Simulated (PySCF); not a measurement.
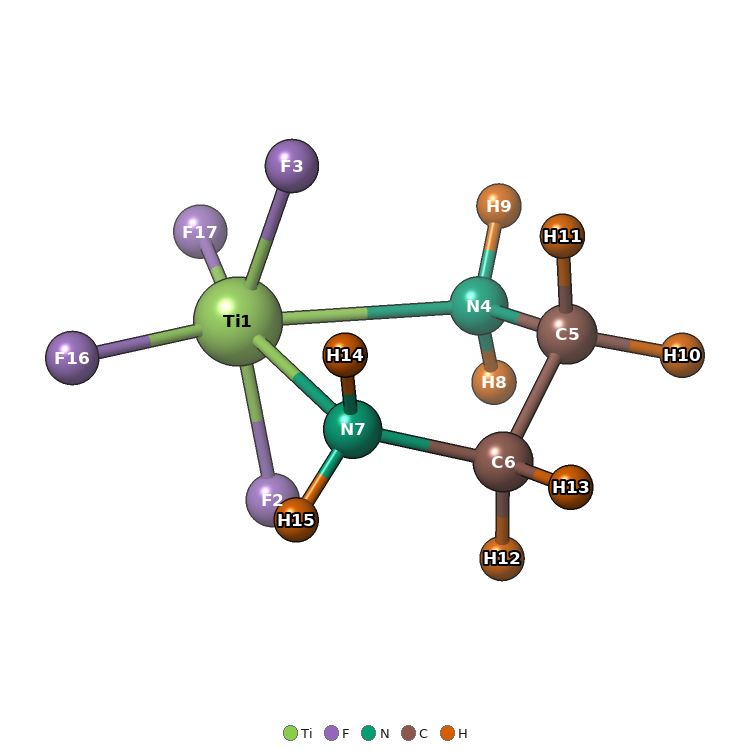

Depth is shown by fading: the farther an atom, the more it takes the colour of the background. The species is neutral and a spin singlet. The computed structure is the end point of a PBE0-D3(BJ)/def2-SVP optimisation. No frequency run is at hand to confirm it as a minimum.

### How is the 5-membered ring Ti1–N4–C5–C6–N7 puckered?

It is a twist (half-chair). The Cremer–Pople amplitude Q is 0.46 Å.

### Give the torsion angles round the ring, beginning with the bond from its second to its third atom.

43°, −57°, 42°, −15°, −15°.

The PBE0-D3(BJ)/def2-SVP geometry optimisation behind this (17 atoms in its input) needed 3 min of wall time on 2 threads of AMD EPYC 7R43, with a peak memory of 0.84 GiB. The host was shared with other jobs, which can slow a run.
